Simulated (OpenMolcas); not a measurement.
# B86PBE/ANO-R2 (DKH4) run of SiH2F2 (SMILES F[SiH2]F)

Aim: the vertical ionisation energy of SiH2F2 at B86PBE/ANO-R2 (DKH4), from 2 runs. 

Program for the calculation: OpenMolcas 26.06.

## 1. The system as given

SiH2F2 has 5 atoms, charge 0, and is taken as a singlet. As SMILES, `F[SiH2]F`. The shape is that of a GFN2-xTB optimisation.

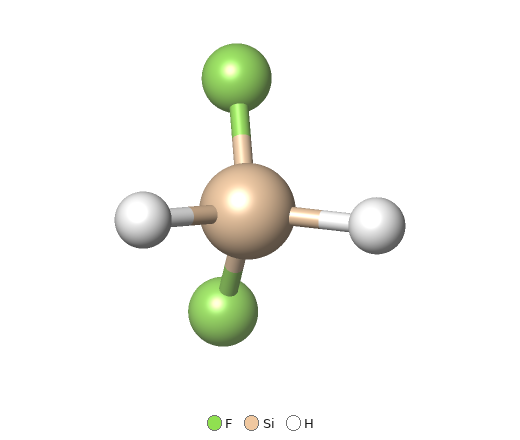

The structure, seen from a chosen angle (fluorine green, silicon light orange, hydrogen white).

## 2. Energy and gradient at B86PBE/ANO-R2 (DKH4)

coord.xyz

```xyz
5

F     -1.046560     0.523250     0.981220
Si    -0.010700    -0.001170    -0.111060
F      1.215730    -0.505410     0.773130
H     -0.593670    -1.150140    -0.760570
H      0.435200     1.133470    -0.882720
```

job.input

```
>>> EXPORT MOLCAS_PRINT=2

&GATEWAY
  COORD
  coord.xyz
  BASIS
  ANO-R2
  GROUP
  NoSym

&SEWARD
  RELATIVISTIC
  R04O02
  EXPERT

&SCF
  KSDFT
  B86PBE
  PRORBITALS
  0

&ALASKA
```

On the command line:

```console
$ export MOLCAS_MEM=1860
$ pymolcas job.input > job.log
```

The program printed (excerpt; [...] marks lines left out):

```text
--- Start Module: gateway ---
[...]
--- Stop Module: gateway /rc=_RC_ALL_IS_WELL_ ---
[...]
 ###    WARNING:  EXPERT option is ON!                                       ###
 ###############################################################################
               SEWARD will generate:
[...]
      Basis functions          133
[...]
--- Start Module: scf ---
[...]
       Convergence after  10 Iterations
[...]
::    Total KS-DFT energy                            -491.3649750828
[...]
      Total spin, S                                     0.0000000000
[...]
      Total electronic charge=   34.000000
      Total            charge=   -0.000000
[...]
      Dipole Moment (debye):
      Origin of the operator (angstrom)=    0.0405    0.0043    0.4202
                   X= -1.7206E-01               Y= -1.8862E-02               Z= -1.7911E+00           Total=  1.7994E+00
      Quadrupole Moment (debye*angstrom):
[...]
--- Stop Module: scf /rc=_RC_ALL_IS_WELL_ ---
[...]
--- Start Module: alaska ---
[...]
 *              Molecular gradients               *
 **************************************************
  Irreducible representation: a
 ------------------------------------------------------------------------------------------
                              X                       Y                       Z
 ------------------------------------------------------------------------------------------
  F1                1.28782982467825E-02   -6.00760375670095E-03   -3.63375923376985E-03
  SI2              -1.71148726263648E-03   -2.41485026058974E-04   -1.89278971988394E-02
  F3               -1.34737478585123E-02    6.02690735532718E-03   -1.32414320486518E-03
  H4                5.57009492688287E-03    9.98029665460320E-03    1.14071742076280E-02
  H5               -3.26315805244293E-03   -9.75811522710623E-03    1.24786254299423E-02
 ------------------------------------------------------------------------------------------
--- Stop Module: alaska /rc=_RC_ALL_IS_WELL_ ---
[...]
```

Wall time 96 s (1 thread of Arm Neoverse V1, shared host); peak memory 1 GiB.

## 3. The doublet cation at the same level

coord.xyz is that of step 2.

job.inp

```
&GATEWAY
Coord = coord.xyz
Basis = ANO-R2
Group = NoSym
&SEWARD
Relativistic = R04O02
Expert
&SCF
UHF
Charge = 1
Spin = 2
KSDFT = B86PBE
PrOrbitals = 0
&ALASKA
```

On the command line:

```console
$ export MOLCAS_MEM=1860
$ pymolcas job.inp > job.log
```

The program printed (excerpt; [...] marks lines left out):

```text
--- Start Module: gateway ---
[...]
--- Stop Module: gateway /rc=_RC_ALL_IS_WELL_ ---
[...]
 ###    WARNING:  EXPERT option is ON!                                       ###
 ###############################################################################
               SEWARD will generate:
[...]
      Basis functions          133
[...]
--- Start Module: scf ---
[...]
       Convergence after  18 Iterations
[...]
::    Total KS-DFT energy                            -490.9111652402
[...]
      Total spin, S                                     0.5021549219
[...]
      Total electronic charge=   33.000000
      Total            charge=    1.000000
[...]
      Dipole Moment (debye):
      Origin of the operator (angstrom)=    0.0405    0.0043    0.4202
                   X= -4.2782E-01               Y= -4.5223E-02               Z= -4.4359E+00           Total=  4.4567E+00
      Center of Charge (angstrom)
[...]
--- Stop Module: scf /rc=_RC_ALL_IS_WELL_ ---
[...]
--- Start Module: alaska ---
[...]
 *              Molecular gradients               *
 **************************************************
  Irreducible representation: a
 ------------------------------------------------------------------------------------------
                              X                       Y                       Z
 ------------------------------------------------------------------------------------------
  F1                7.90834973525989E-03   -2.91177611572557E-03    1.22024587976064E-02
  SI2              -7.00529320190779E-03   -7.72290651680135E-04   -7.38064897128261E-02
  F3               -5.55894786163691E-03    3.22675388913218E-03    1.33342906652754E-02
  H4                1.44828521408946E-02    2.72313210270596E-02    2.26829103208721E-02
  H5               -9.82696081269485E-03   -2.67740081487147E-02    2.55868299290283E-02
 ------------------------------------------------------------------------------------------
--- Stop Module: alaska /rc=_RC_ALL_IS_WELL_ ---
[...]
```

Wall time 2 min (1 thread of Arm Neoverse V1, shared host); peak memory 1 GiB.

## 4. Results

Level: B86PBE/ANO-R2 (DKH4).

| quantity | value |
| --- | --- |
| singlet SiH2F2: total energy | -491.36498 Eh |
| singlet SiH2F2: dipole moment | 1.80 D |
| singlet SiH2F2: HOMO energy | -8.58 eV |
| singlet SiH2F2: LUMO energy | -0.69 eV |
| singlet SiH2F2: HOMO–LUMO gap | 7.89 eV |
| singlet SiH2F2: largest force on an atom | 0.977 eV/Å |
| doublet cation: total energy | -490.91117 Eh |
| doublet cation: HOMO energy (highest over α and β) | -17.19 eV |
| doublet cation: LUMO energy (lowest over α and β) | -16.12 eV |
| doublet cation: ⟨S²⟩ | 0.754 |
| doublet cation: largest force on an atom | 3.813 eV/Å |
| vertical ionisation energy (to the doublet cation) | 12.349 eV |

What this shows: Removing an electron at fixed nuclei costs 12.35 eV (285 kcal/mol). The largest force (singlet SiH2F2) is 0.98 eV/Å: the shape isn't a stationary point for this species at this level. The negative HOMO energy of the first species, 8.58 eV, lies 3.77 eV below that difference. Mulliken charges (doublet cation) run from -0.07 on F1 to +0.77 on Si2; they depend strongly on the basis.
